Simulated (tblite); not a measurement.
Relaxed scan of B6SiH12

- system: B6SiH12 (nido-B6H10 (SiH3 for H, site d on B))
- method: GFN2-xTB relaxed scan under a harmonic restraint, gas phase (tblite 0.8.0)

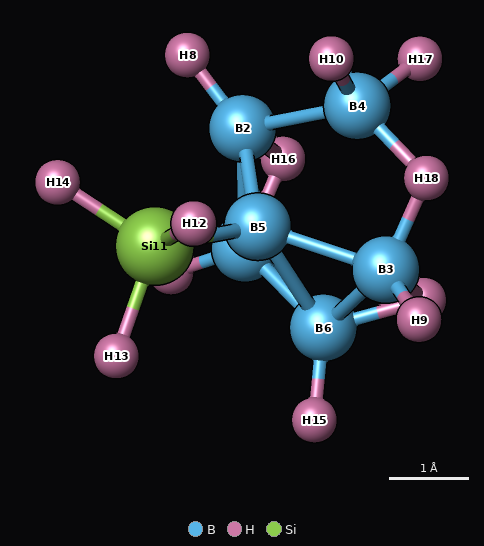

Figure 1. The input geometry (ball-and-stick view, seen at a tilt; atoms are numbered from 1 in the order of the input). Bond lengths as drawn: B–B 1.63 to 1.87 Å, B–H 1.16 to 1.37 Å, B–Si 1.96 Å and H–Si 1.48 Å.

**Input file**
```
{"job": {"xc": "GFN2-xTB", "basis": "xTB", "coordinate": [["d", [16, 1], 1], ["d", [9, 1], -1]], "kind": "drive"}, "charge": 0, "multiplicity": 1}
B     -1.358555    -1.179376    -0.451729
B     -1.349724     0.110486     0.717355
B      0.691686     0.609049    -1.258613
B     -0.537983     1.646478     0.127905
B      0.159546    -0.212949     0.181723
B     -0.165359    -0.900251    -1.522501
H     -1.785209    -2.229939    -0.123116
H     -1.926841     0.209545     1.732432
H      1.785600     0.789824    -1.657572
H      0.001705     2.166377     1.019541
Si     1.541448    -0.711701     1.478592
H      2.599321     0.295237     1.701100
H      2.269454    -1.928837     1.063084
H      1.062044    -1.025186     2.839280
H      0.487452    -1.710858    -2.079600
H     -2.226370    -0.246948    -0.275884
H     -1.426448     2.313414    -0.344790
H      0.278278     1.772119    -0.925114
H     -0.146131     0.245397    -2.213343
```

The first line tells a small driver script what to run in tblite; the rest is the geometry in Å.

Run as:
```bash
OMP_NUM_THREADS=1 python <driver script> task.json out
```

**The program's output**
```
point  coordinate     E/eV
  0      0.090     -412.21096
  1      0.239     -412.07988
  2      0.389     -411.91801
  3      0.537     -411.72142
  4      0.693     -411.49311
  5      0.856     -411.25092
  6      1.084     -412.42291
  7      1.252     -412.42659
```

**Summary**

| quantity | value |
| --- | --- |
| outcome | converged |
| hardware | 1 CPU thread, shared host |
| wall time | 2.3 s |
| peak memory | 0.18 GiB |

Hardware used: one thread of Arm Neoverse V1. The machine was shared with other jobs.
